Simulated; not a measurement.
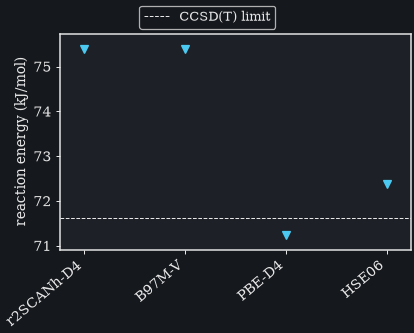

Electronic reaction energy of CH₅F₃Si₂ (C[SiH2][Si](F)(F)F) + BNH₂Cl₂ (NB(Cl)Cl) → CH₄BCl₂N (CNB(Cl)Cl) + Si₂H₃F₃ (F[Si](F)(F)[SiH3]) (SMILES in brackets) at several levels (functionals in def2-TZVPP unless a basis is named), isolated molecules at PBE0-D4 triple-zeta geometries, minima by their frequencies, no zero-point or thermal terms. The line is frozen-core CCSD(T) at the basis limit (MP2 extrapolated from triple and quadruple zeta, plus CCSD(T) less MP2 in a smaller set). No dispersion term is added to HSE06.

> Which level comes closest to the line (CCSD(T) limit), and which misses most?

Closest PBE-D4 (71.2 kJ/mol), against 71.6 kJ/mol; farthest r2SCANh-D4 (75.4 kJ/mol).

> What do zero-point energy and temperature add?

Zero-point change −2.5 kJ/mol; at 298.15 K and 1 bar the CCSD(T) limit plus thermal terms gives an enthalpy of reaction of 69.0 and a free energy of 71.0 kJ/mol (harmonic PBE0-D4 modes, ideal gas).

Caveats: one conformer of each flexible molecule.
